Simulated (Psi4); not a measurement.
Excited-state calculation of HfH4

System: HfH4, SMILES [H][Hf]([H])([H])[H].
Method: TDA (B3LYP)/def2-TZVP, RKS, core potentials def2 (Psi4 1.11).

The geometry comes from this level: GFN2-xTB.

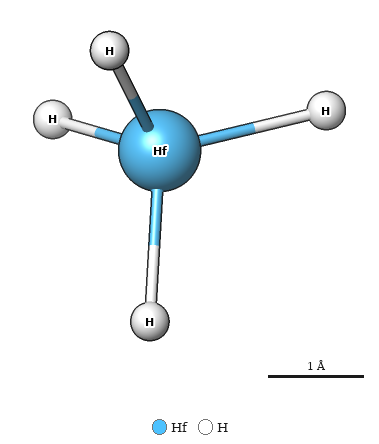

**Figure 1.** The input geometry (ball-and-stick view, seen at a tilt). Sticks mark near contacts.

### Input (h4hf.py)
```python
import psi4

psi4.set_memory(1600000000)
psi4.set_num_threads(1)
psi4.set_output_file('output.dat', False)

molecule = psi4.geometry("""
0 1
Hf     0.000070     0.000180    -0.000140
H      0.010430    -0.017760     1.863600
H      1.753220     0.010280    -0.631130
H     -0.886000     1.525370    -0.601880
H     -0.877720    -1.518080    -0.630450
symmetry c1
""")

options = {'basis': 'def2-TZVP', 'puream': True, 'scf_type': 'pk', 'dft_radial_points': 99, 'dft_spherical_points': 590, 'save_jk': True}
psi4.set_options(options)

from psi4.driver.procrouting.response.scf_response import tdscf_excitations
e, wfn = psi4.energy("b3lyp", molecule=molecule, return_wfn=True)
states = tdscf_excitations(wfn, states=8, tda=True)
for k, s in enumerate(states, 1):
    print(f"root {k}: {s['EXCITATION ENERGY'] * 27.211386:.4f} eV  f = {s['OSCILLATOR STRENGTH (LEN)']:.4f}  {s['SYMMETRY']}")
print(f'total energy {e:.8f} hartree = {e * 27.211386:.5f} eV')
```

Run as:
```bash
python h4hf.py
```

### What the program printed
```
Psi4 1.11 release

   => Loading Basis Set <=

    Name: DEF2-TZVP
    Role: ORBITAL
    Keyword: BASIS

    !!!  WARNING: ECP capability is in beta. Please check occupations closely.  !!!

         ---------------------------------------------------------
                                   SCF
                              RKS Reference
                        1 Threads,   1525 MiB Core
         ---------------------------------------------------------

  ==> Geometry <==

    Molecular point group: c1
    Full point group: C1

    Geometry (in Angstrom), charge = 0, multiplicity = 1:

       Center              X                  Y                   Z               Mass
    ------------   -----------------  -----------------  -----------------  -----------------
         HF           0.000001917289     0.000004984952    -0.000003834578   179.946557000000
         H            0.010361917289    -0.017935015048     1.863736165422     1.007825032230
         H            1.753151917289     0.010104984952    -0.630993834578     1.007825032230
         H           -0.886068082711     1.525194984952    -0.601743834578     1.007825032230
         H           -0.877788082711    -1.518255015048    -0.630313834578     1.007825032230

  Running in c1 symmetry.

  Rotational constants: A =      1.80640  B =      1.80615  C =      1.80567 [cm^-1]
  Rotational constants: A =  54154.43228  B =  54147.10982  C =  54132.63955 [MHz]
  Nuclear repulsion =   14.673090977386636

  Charge       = 0
  Multiplicity = 1
  Electrons    = 16
  Nalpha       = 8
  Nbeta        = 8

  ==> Algorithm <==

  SCF Algorithm Type is PK.
  DIIS enabled.
  MOM disabled.
  Fractional occupation disabled.
  Guess Type is SAD.
  Energy threshold   = 1.00e-06
  Density threshold  = 1.00e-06
  Integral threshold = 1.00e-12

  ==> Primary Basis <==

  Basis Set: DEF2-TZVP
    Blend: DEF2-TZVP
    Number of shells: 30
    Number of basis functions: 64
    Number of Cartesian functions: 70
    Spherical Harmonics?: true
    Max angular momentum: 3

  Core potential: DEF2-TZVP
    Number of shells: 4
    Number of ECP primitives: 10
    Number of ECP core electrons: 60
    Max angular momentum: 3

  ==> DFT Potential <==

   => LibXC <=

    Version 7.1.2

   => Composite Functional: B3LYP <=

    B3LYP Hyb-GGA Exchange-Correlation Functional

    Deriv               =              1
    GGA                 =           TRUE
    Meta                =          FALSE

    Exchange Hybrid     =           TRUE
    MP2 Hybrid          =          FALSE

   => Exchange Functionals <=

    0.0800   Slater exchange
    0.7200         Becke 88

   => Exact (HF) Exchange <=

    0.2000               HF

   => Correlation Functionals <=

    0.1900   Vosko, Wilk & Nusair (VWN5_RPA)
    0.8100   Lee, Yang & Parr

   => LibXC Density Thresholds  <==

    XC_HYB_GGA_XC_B3LYP:  1.00E-15

   => Molecular Quadrature <=

    Radial Scheme          =       TREUTLER
    Pruning Scheme         =           NONE
    Nuclear Scheme         =       TREUTLER

    Blocking Scheme        =         OCTREE
    BS radius alpha        =              1
    Pruning alpha          =              1
    Radial Points          =             99
    Spherical Points       =            590
    Total Points           =         280778
    Total Blocks           =           2099
    Max Points             =            256
    Max Functions          =             64
    Weights Tolerance      =       1.00E-15

  ==> Integral Setup <==

  Using in-core PK algorithm.
   Calculation information:
      Number of atoms:                   5
      Number of AO shells:              30
      Number of primitives:             46
      Number of atomic orbitals:        70
      Number of basis functions:        64

      Integral cutoff                 1.00e-12
      Number of threads:                 1

  Performing in-core PK
  Using 4328480 doubles for integral storage.
  We computed 107898 shell quartets total.
  Whereas there are 108345 unique shell quartets.

  ==> DiskJK: Disk-Based J/K Matrices <==

    J tasked:                  Yes
    K tasked:                  Yes
    wK tasked:                  No
    Memory [MiB]:              663
    Schwarz Cutoff:          1E-12

  Cached 100.0% of DFT collocation blocks in 0.470 [GiB].

  Minimum eigenvalue in the overlap matrix is 1.0582981502E-02.
  Reciprocal condition number of the overlap matrix is 2.3078407705E-03.
    Using symmetric orthogonalization.

  ==> Pre-Iterations <==

  SCF Guess: Superposition of Atomic Densities via on-the-fly atomic UHF (no occupation information).

   -------------------------
    Irrep   Nso     Nmo
   -------------------------
     A         64      64
   -------------------------
    Total      64      64
   -------------------------

  ==> Iterations <==

                        Total Energy        Delta E     RMS |[F,P]|

   @RKS iter SAD:   -49.79939634829863   -4.97994e+01   0.00000e+00
   @RKS iter   1:   -50.31817803400057   -5.18782e-01   3.43487e-03 DIIS/ADIIS
   @RKS iter   2:   -50.33447844176357   -1.63004e-02   2.77076e-03 DIIS/ADIIS
   @RKS iter   3:   -50.35539473595407   -2.09163e-02   8.59471e-04 DIIS/ADIIS
   @RKS iter   4:   -50.35759873609418   -2.20400e-03   2.55460e-05 DIIS
   @RKS iter   5:   -50.35760161546962   -2.87938e-06   8.84818e-06 DIIS
   @RKS iter   6:   -50.35760184014511   -2.24675e-07   2.57650e-06 DIIS
   @RKS iter   7:   -50.35760186235562   -2.22105e-08   3.67031e-07 DIIS
  Energy and wave function converged.

  ==> Post-Iterations <==

   Electrons on quadrature grid:
      Ntotal   =   16.0000000848 ; deviation = 8.480e-08

    Orbital Energies [Eh]
    ---------------------

    Doubly Occupied:

       1A     -2.508717     2A     -1.346215     3A     -1.346207
       4A     -1.346202     5A     -0.354476     6A     -0.303633
       7A     -0.303593     8A     -0.303576

    Virtual:

       9A     -0.087806    10A     -0.087801    11A     -0.061294
      12A     -0.061292    13A     -0.061275    14A      0.045884
      15A      0.111386    16A      0.126422    17A      0.126454
      18A      0.126476    19A      0.163517    20A      0.163519
      21A      0.213398    22A      0.213443    23A      0.213458
      24A      0.327474    25A      0.327497    26A      0.327555
      27A      0.372594    28A      0.631629    29A      0.631688
      30A      0.631717    31A      0.672065    32A      0.672074
      33A      0.672093    34A      0.813703    35A      0.813711
      36A      0.813773    37A      0.885025    38A      0.885025
      39A      0.973188    40A      1.014129    41A      1.014174
      42A      1.014265    43A      1.434704    44A      1.607978
      45A      1.608075    46A      1.608101    47A      1.648314
      48A      1.648392    49A      1.683257    50A      1.683381
      51A      1.683466    52A      2.117564    53A      2.117646
      54A      2.117792    55A      2.134352    56A      2.592508
      57A      2.694670    58A      2.694750    59A      2.694941
      60A     35.007337    61A     35.007645    62A     35.007790
      63A     78.143047    64A    741.198108

    Final Occupation by Irrep:
              A
    DOCC [     8 ]
    NA   [     8 ]
    NB   [     8 ]

  @RKS Final Energy:   -50.35760186235562

   => Energetics <=

    Nuclear Repulsion Energy =             14.6730909773866358
    One-Electron Energy =                -110.1676550522897458
    Two-Electron Energy =                  51.1324418340493310
    DFT Exchange-Correlation Energy =      -5.9954796215018336
    Empirical Dispersion Energy =           0.0000000000000000
    VV10 Nonlocal Energy =                  0.0000000000000000
    Total Energy =                        -50.3576018623556152

Computation Completed

Properties will be evaluated at   0.000000,   0.000000,   0.000000 [a0]

Properties computed using the SCF density matrix

 Multipole Moments:

 ------------------------------------------------------------------------------------
     Multipole            Electronic (a.u.)      Nuclear  (a.u.)        Total (a.u.)
 ------------------------------------------------------------------------------------

 L = 1.  Multiply by 2.5417464519 to convert [e a0] to [Debye]
 Dipole X            :          0.0009885           -0.0006034            0.0003851
 Dipole Y            :          0.0020018           -0.0015689            0.0004329
 Dipole Z            :         -0.0018149            0.0012069           -0.0006081
 Magnitude           :                                                    0.0008399

 ------------------------------------------------------------------------------------

	total time  =          4 seconds =       0.07 minutes

******************************************************************************************
**********                               WARNING                                **********
**********       The names of excited state variables changed between 1.5       **********
**********     and 1.6. For a quick solution, remove the symmetry specifier     **********
**********   from the variable name. For full details, see 'Notes on Psivars'   **********
**********                        in the documentation.                         **********
******************************************************************************************

         ---------------------------------------------------------
                         TDSCF excitation energies
         ---------------------------------------------------------

  ==> Options <==

     Residual threshold  : 1.0000e-04
     Initial guess       : denominators
     Reference           : RHF
     Solver type         : TDA (Davidson)

  ==> Requested Excitations <==

      8 singlet states with A symmetry

  ==> Seeking the lowest 8 singlet states with A symmetry

                         Generalized Davidson Solver

  ==> Options <==

    Max number of iterations        = 60
    Eigenvector tolerance           = 1.0000e-04
    Max number of expansion vectors = 1600

  => Iterations <=
                           Max[D[value]]     Max[|R|]   # vectors
  DavidsonSolver iter   1:   1.91944e-01  3.47240e-02     32
  DavidsonSolver iter   2:   1.12647e-03  2.42670e-03     40
  DavidsonSolver iter   3:   7.63437e-06  2.86827e-04     48
  DavidsonSolver iter   4:   4.92470e-08  7.41434e-05     51      Converged

******************************************************************************************
**********                               WARNING                                **********
**********  Length-gauge rotatory strengths are **NOT** gauge-origin invariant  **********
******************************************************************************************

                                    Excitation Energy         Total Energy        Oscillator Strength             Rotatory Strength
     #   Sym: GS->ES (Trans)        au              eV              au          au (length)    au (velocity)    au (length)    au (velocity)
    ---- -------------------- --------------- --------------- --------------- --------------- --------------- --------------- ---------------
     1        A->A (1 A)       0.15773         4.29197        -50.19987        0.0000          0.0000         -0.0000         -0.0000
     2        A->A (1 A)       0.15774         4.29228        -50.19986        0.0000          0.0000          0.0001          0.0000
     3        A->A (1 A)       0.15775         4.29271        -50.19985        0.0000          0.0000          0.0000         -0.0000
     4        A->A (1 A)       0.16766         4.56236        -50.18994        0.0096          0.0002         -0.0000         -0.0000
     5        A->A (1 A)       0.16768         4.56269        -50.18993        0.0096          0.0002          0.0000          0.0000
     6        A->A (1 A)       0.16769         4.56311        -50.18991        0.0096          0.0002         -0.0000         -0.0000
     7        A->A (1 A)       0.19156         5.21272        -50.16604        0.0000          0.0000          0.0000          0.0000
     8        A->A (1 A)       0.19159         5.21347        -50.16601        0.0000          0.0000         -0.0001          0.0000

Contributing excitations
Only contributions with abs(coeff) > 1.00e-01 will be printed:

Excited State    1 (1 A):   0.15773 au   288.87 nm f = 0.0000
  Sums of squares: Xssq =  1.000000e+00
      6a  ->   9a     0.168872 ( 2.852%)
      7a  ->   9a    -0.662132 (43.842%)
      7a  ->  10a     0.262553 ( 6.893%)
      8a  ->   9a     0.334305 (11.176%)
      8a  ->  10a     0.586430 (34.390%)

Excited State    2 (1 A):   0.15774 au   288.85 nm f = 0.0000
  Sums of squares: Xssq =  1.000000e+00
      6a  ->   9a     0.530404 (28.133%)
      7a  ->   9a     0.568244 (32.290%)
      7a  ->  10a    -0.297469 ( 8.849%)
      8a  ->   9a     0.346138 (11.981%)
      8a  ->  10a     0.423785 (17.959%)

Excited State    3 (1 A):   0.15775 au   288.82 nm f = 0.0000
  Sums of squares: Xssq =  1.000000e+00
      6a  ->   9a    -0.118621 ( 1.407%)
      6a  ->  10a    -0.814468 (66.336%)
      7a  ->   9a     0.181315 ( 3.288%)
      7a  ->  10a     0.203748 ( 4.151%)
      8a  ->   9a    -0.373165 (13.925%)
      8a  ->  10a     0.318398 (10.138%)

Excited State    4 (1 A):   0.16766 au   271.75 nm f = 0.0096
  Sums of squares: Xssq =  1.000000e+00
      6a  ->   9a     0.132476 ( 1.755%)
      6a  ->  10a     0.326756 (10.677%)
      7a  ->   9a    -0.163153 ( 2.662%)
      7a  ->  10a    -0.392061 (15.371%)
      8a  ->   9a    -0.722650 (52.222%)
      8a  ->  10a     0.381965 (14.590%)

Excited State    5 (1 A):   0.16768 au   271.73 nm f = 0.0096
  Sums of squares: Xssq =  1.000000e+00
      6a  ->   9a    -0.169110 ( 2.860%)
      6a  ->  10a    -0.393969 (15.521%)
      7a  ->   9a    -0.321901 (10.362%)
      7a  ->  10a    -0.786944 (61.928%)
      8a  ->   9a     0.230224 ( 5.300%)
      8a  ->  10a    -0.113976 ( 1.299%)

Excited State    6 (1 A):   0.16769 au   271.71 nm f = 0.0096
  Sums of squares: Xssq =  1.000000e+00
      6a  ->   9a    -0.780455 (60.911%)
      6a  ->  10a     0.243690 ( 5.938%)
      7a  ->   9a     0.253121 ( 6.407%)
      8a  ->   9a     0.184499 ( 3.404%)
      8a  ->  10a     0.448715 (20.134%)

Excited State    7 (1 A):   0.19156 au   237.85 nm f = 0.0000
  Sums of squares: Xssq =  1.000000e+00
      7a  ->  11a    -0.529009 (27.985%)
      7a  ->  12a    -0.440453 (19.400%)
      7a  ->  13a    -0.133777 ( 1.790%)
      8a  ->  11a     0.455162 (20.717%)
      8a  ->  12a    -0.536790 (28.814%)

Excited State    8 (1 A):   0.19159 au   237.82 nm f = 0.0000
  Sums of squares: Xssq =  1.000000e+00
      6a  ->  11a    -0.511913 (26.205%)
      6a  ->  12a    -0.443071 (19.631%)
      6a  ->  13a    -0.179221 ( 3.212%)
      8a  ->  11a     0.133117 ( 1.772%)
      8a  ->  12a     0.125034 ( 1.563%)
      8a  ->  13a    -0.682187 (46.538%)

******************************************************************************************
**********                               WARNING                                **********
**********       The names of excited state variables changed between 1.5       **********
**********     and 1.6. For a quick solution, remove the symmetry specifier     **********
**********   from the variable name. For full details, see 'Notes on Psivars'   **********
**********                        in the documentation.                         **********
******************************************************************************************
```

### Standard output
```
root 1: 4.2920 eV  f = 0.0000  A
root 2: 4.2923 eV  f = 0.0000  A
root 3: 4.2927 eV  f = 0.0000  A
root 4: 4.5624 eV  f = 0.0096  A
root 5: 4.5627 eV  f = 0.0096  A
root 6: 4.5631 eV  f = 0.0096  A
root 7: 5.2127 eV  f = 0.0000  A
root 8: 5.2135 eV  f = 0.0000  A
total energy -50.35760186 hartree = -1370.30014 eV
```

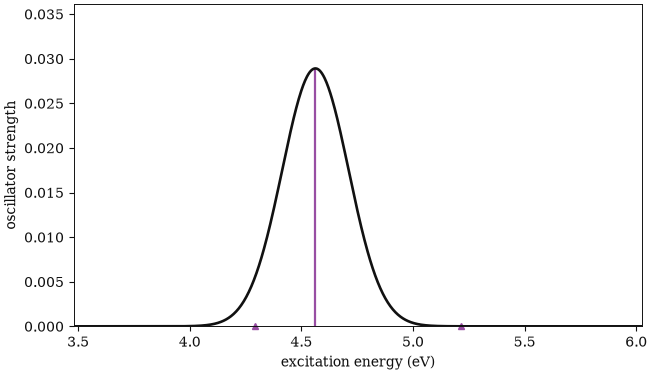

**Figure 2.** Computed excitations as sticks (degenerate states added up, dark ones marked on the axis), with a Gaussian envelope of 0.35 eV full width at half maximum, scaled to the tallest. Of the 8 states the lowest lies at 4.29 eV (f = 0.000); the strongest line is at 4.56 eV, or 272 nm (f = 0.029, summed over 3 states that lie within 0.004 eV).

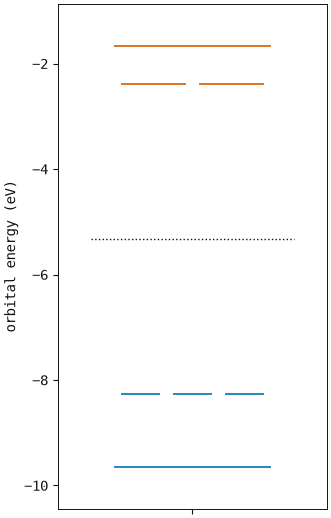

**Figure 3.** Orbital energies near the frontier; the dotted line parts filled from empty levels, and levels within 0.02 eV of each other stand side by side. Highest filled −8.26 eV, lowest empty −2.39 eV, 5.87 eV apart.

### Summary

| quantity | value |
| --- | --- |
| outcome | converged |
| total energy | −50.357602 hartree |
| basis functions | 64 |
| HOMO | −8.26 eV |
| LUMO | −2.39 eV |
| dipole moment | 0.00 D |
| lowest excitation | 4.29 eV |
| hardware | 1 thread of Intel Xeon (Sapphire Rapids), 16 GiB of memory available, shared host |
| wall time | 20 s |
| peak memory | 0.74 GiB |
